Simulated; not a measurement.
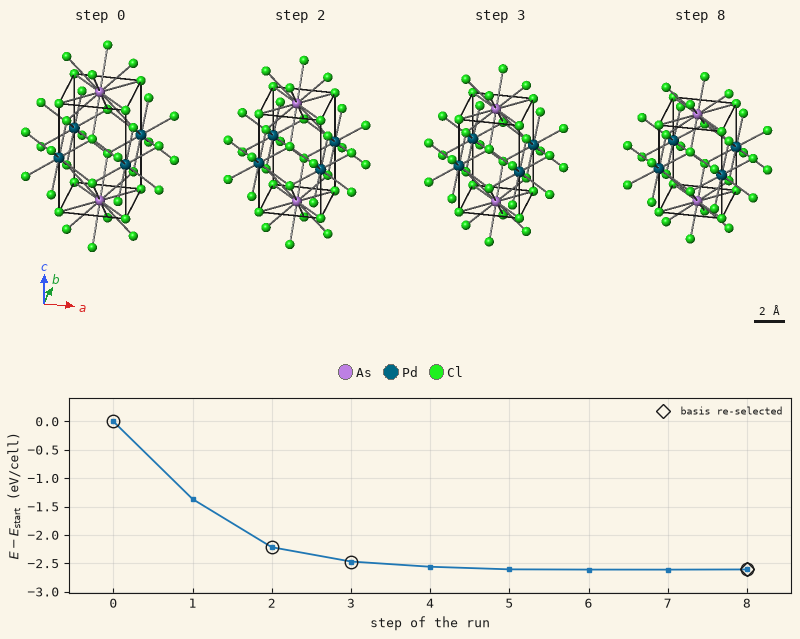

Frames of a relaxation of a crystal of AsPdCl$_{5}$ (built on the MgPPd5-123 type type), marked on the history of the run. The picture is a ball-and-stick view of the cell of the calculation, seen from a free direction.

Level of theory: DFT, PBEsol, plane waves, PAW. Settings: plane-wave cutoff 420 eV; k-point mesh 4 × 4 × 4; occupations fermi dirac; smearing width 0.03 eV; no spin polarisation; cell and atoms relaxed; force threshold 0.01 eV/Å; at most 120 steps.

Q: What happens along the run?

A: The largest moves relative to the cell, 0.16 Å, are those of Cl atoms. As and Pd stay in place. Cell: a = b 4.716 → 4.438 Å (−5.9 %), c 8.350 → 6.689 Å (−19.9 %). Volume −29.1 %. Near-neighbour distances that change, for instance: As–Cl 3.418 → 2.874 Å, Cl–Pd 2.907 → 2.689 Å, As–Cl 3.335 → 3.138 Å. Bond angles that change, for instance: Pd–Cl–Pd 108.4° → 111.2°. The space group stays P4/mmm (No. 123). Over 7 accepted moves (8 points after the start) the energy falls by 2.608 eV per cell of the calculation. Largest force component: 0.25 eV/Å at the start, 0.0011 eV/Å at the end. The pressure goes from −10.09 to −0.01 GPa. The SCF was repeated once at an unchanged geometry on a basis and grid sized afresh for the cell, which shifted the energy by 3.0 meV per cell of the calculation at most. Cost: 22 s on 4 threads of Arm Neoverse V1 (shared host), peak memory 0.59 GiB. Energy changes below include the shifts from bases selected anew. From step 0 to 2: Cl atoms move most (0.02 Å), volume −22.6 %, energy −2.216 eV per cell of the calculation. From step 2 to 3: Cl atoms move most (0.08 Å), volume −9.4 %, energy −0.252 eV per cell of the calculation. From step 3 to 8: Cl atoms move most (0.11 Å), volume +1.2 %, energy −0.139 eV per cell of the calculation.

```csv
step,"E − E(0), meV/atom","largest force component, eV/Å","pressure, GPa","volume, Å³/atom",note
0,0.00,0.2548,-10.09,26.534,
1,-195.31,0.1168,-8.56,23.342,
2,-316.53,0.1407,-4.20,20.530,
3,-352.60,0.1313,1.24,18.605,
4,-365.72,0.2547,2.23,18.297,
5,-372.26,0.0923,0.60,18.670,
6,-372.85,0.0241,-0.29,18.897,
7,-372.96,0.0008,-0.01,18.823,
8,-372.53,0.0011,-0.01,18.823,"same geometry, new basis"
```
